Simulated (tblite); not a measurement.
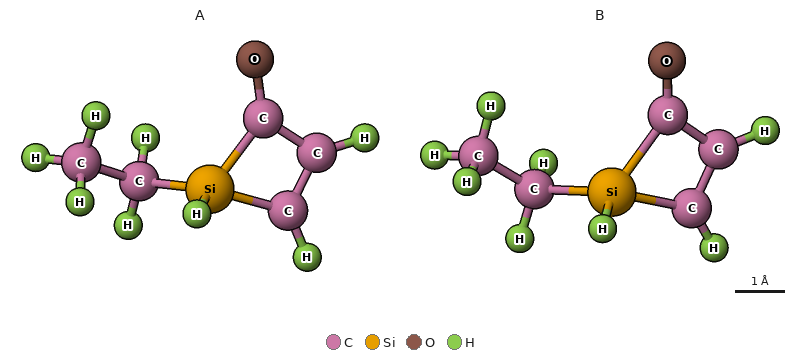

Two geometries of C5H8OSi, drawn at one scale. One is the start of a relaxation, the other its converged end. The picture is a ball-and-stick view, seen at a tilt.

Theory: GFN2-xTB geometry optimisation, gas phase (tblite 0.8.0). 

Which one is relaxed?

Structure B is the relaxed one. The energy falls by 18.7 kcal/mol in 105 geometry steps. The atom that moves furthest after the best rigid fit is an H atom (0.54 Å). By element the largest moves are H 0.54 Å, O 0.43 Å, C 0.25 Å, Si 0.07 Å. Some distances before and after: C–Si 1.822 → 1.955 Å, C–Si 1.817 → 1.906 Å, C–O 1.263 → 1.205 Å, C–C 1.428 → 1.478 Å. Bond angles that change, for instance: C–Si–C 110.9° → 119.1°, Si–C–O 131.8° → 139.1°, C–C–Si 105.0° → 112.3°. Among other motions, torsion angles change about C–Si by about 25°.

The GFN2-xTB geometry optimisation behind this (15 atoms in its input) took 0.54 s on one thread of Arm Neoverse V2, with a peak memory of 0.18 GiB. The host was shared with other jobs, which can slow a run.
